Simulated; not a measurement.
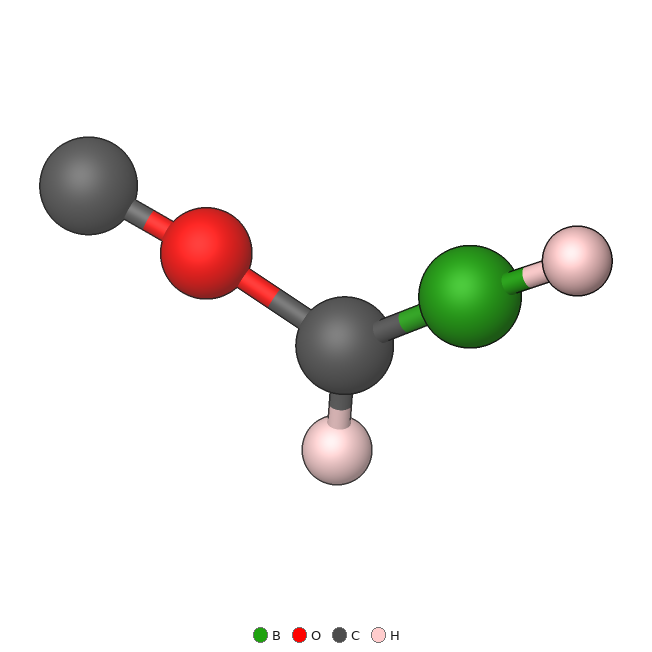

Charge +1, singlet. The geometry was computed by an optimisation with PBE0-D4/def2-TZVP. No frequency run is at hand to confirm it as a minimum. Properties computed with RKS PBE0-D4/def2-TZVPP.

Predict the main results.

The species is C₂H₂BO⁺.
- HOMO energy (Kohn–Sham orbital): −13.85 eV
- LUMO energy (Kohn–Sham orbital): −8.79 eV
- HOMO–LUMO gap: 5.06 eV

Timing: the PBE0-D4/def2-TZVPP run behind this (6 atoms in its input) needed 1.6 s of wall time on 2 threads of Arm Neoverse V1. The host was shared with other jobs. The program was a development build.
